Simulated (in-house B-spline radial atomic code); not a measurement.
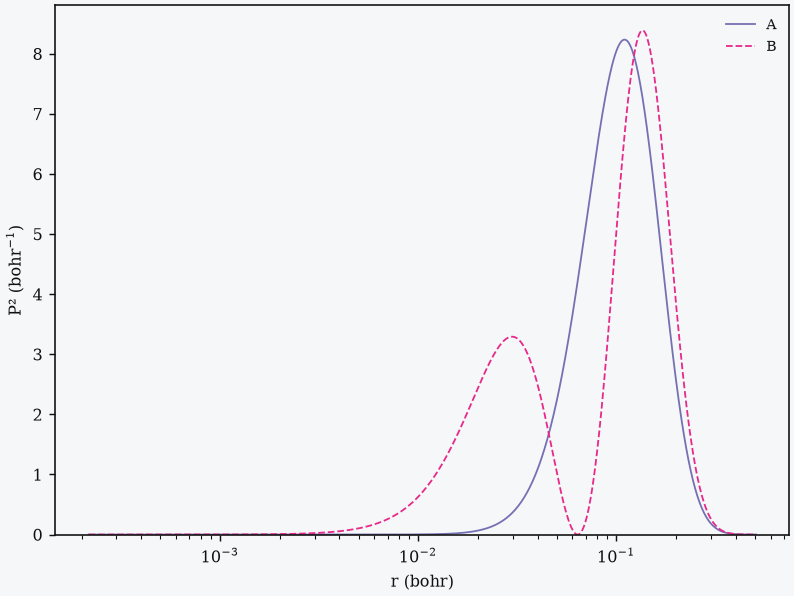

System: the uranium ion U⁶⁷⁺, configuration [Ar] 3d7 (high spin). The calculation used an in-house B-spline radial code at this level: scalar-relativistic (spin-free one-electron X2C) RPBE, spin-polarised, spherical fractional occupations, Fermi nucleus, basis-set limit. Radial functions and radii carry no picture-change correction.

The plot shows the radial probability densities P² of 3d up and 3p up.

**Which curve belongs to which orbital?**

A is 3d up; B is 3p up. 3d up: outer maximum at 0.110 bohr, ⟨r⟩ = 0.131 bohr, 0 nodes, eigenvalue −7919 eV; 3p up: outer maximum at 0.135 bohr, ⟨r⟩ = 0.145 bohr, 1 node, eigenvalue −8763 eV.

The run behind this took 0.1 s of wall time on one thread (processor not recorded).
